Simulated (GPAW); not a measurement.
# Eigenchannels: Na chain with an Ag atom on top of one atom

The transmission of a Na chain with an Ag atom on top of one atom is taken apart here into eigenchannels, independent ways through the junction (PBE in GPAW, DZP basis). They are numbered by size at each energy, so that one number can stand for different waves at different energies. The atoms stand where they were built, without relaxation. Both spins are treated alike.

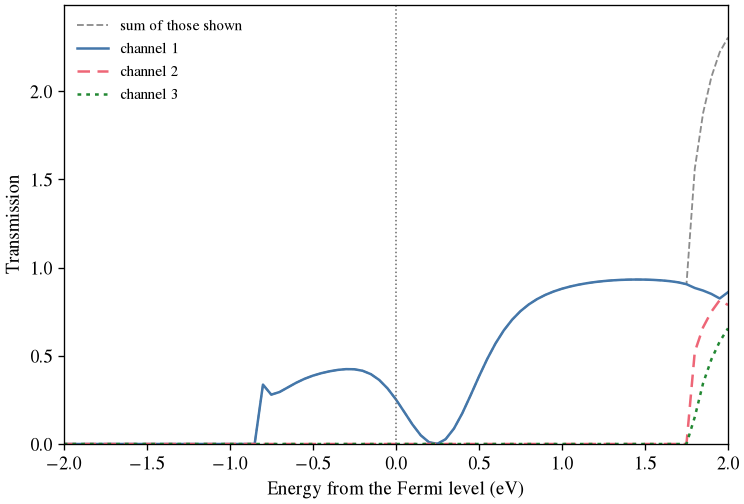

At the Fermi level channel 1, channel 2 and channel 3 pass 0.25, 0.00 and 0.00 of an electron wave for each spin; at low temperature practically all the current takes one of them. In this window channel 2 passes more than a tenth only from 1.80 eV on. The leads are straight, evenly spaced chains, which a free chain of such atoms needn't be.

Unless a measurement is named, the values are calculated.

The run (GPAW, transmission, PBE, LCAO, Na13Ag, 14 atoms, k-mesh 1×1×2, basis dzp, transverse mesh 1×1) took 83 s on 1 thread of Arm Neoverse V1, shared host.
